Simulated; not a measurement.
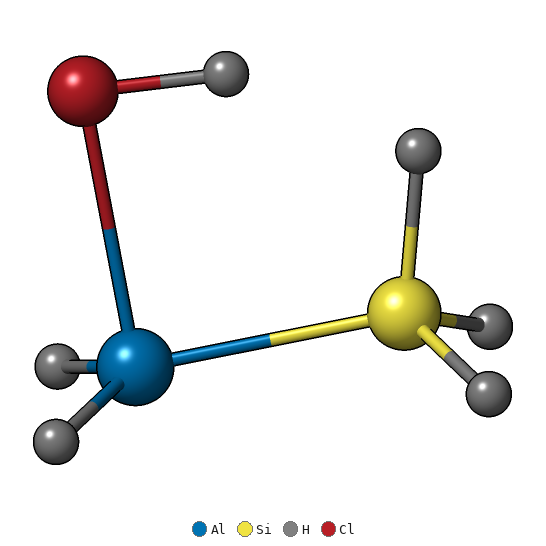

Harmonic vibrations computed with RKS PBE0-D4/def2-TZVP at a stationary point of the same level.

Q: Minimum or transition state?

A: A minimum: no imaginary frequency, and the lowest mode lies at 29 cm⁻¹.

Q: How many vibrational modes are there, and where do they lie?

A: 21 modes: 29, 110, 183, 302, 351, 374, 387, 415, 487, 523, 624, 751, 900, 925, 949, 1910, 1918, 2054, 2201, 2209, 2759 cm⁻¹.

Time and hardware: the PBE0-D4/def2-TZVP vibrational analysis behind this (9 atoms in its input) took 88 s (wall time) on 2 threads of Arm Neoverse V2. The host was shared, so the time is rough. The program was a development build.
